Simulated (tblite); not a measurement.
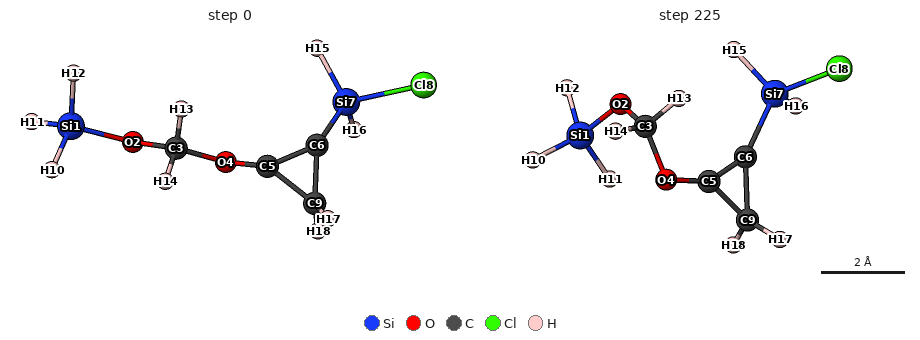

The structure of C$_{4}$H$_{9}$ClO$_{2}$Si$_{2}$ before (left) and after (right) a relaxation, at one scale.

The picture is a ball-and-stick view, seen from a free direction.

The calculation used GFN2-xTB geometry optimisation, gas phase (tblite). 

Question: Describe what moved and what it gained.

Answer: After 225 geometry steps the energy has fallen by 2.248 eV. The atom that moves furthest after the best rigid fit is H11 (3.18 Å). By element the largest moves are H 3.18 Å, O 1.83 Å, C 1.38 Å, Si 1.32 Å, Cl 1.18 Å. Among the contacts that change: C6–C9 1.426 → 1.535 Å, C6–Si7 1.764 → 1.846 Å, O2–C3 1.442 → 1.369 Å, O4–C5 1.381 → 1.329 Å. Bond angles that change, for instance: O4–C5–C6 121.0° → 151.0°, C5–C6–Si7 135.6° → 150.8°, O4–C5–C9 127.9° → 142.5°. Among other motions, torsion angles change about O2–C3 by about 140°, Si1–O2 by about 115°, C3–O4 by about 110°. Cost: 2.6 s on 1 thread of Arm Neoverse V1 (shared host).
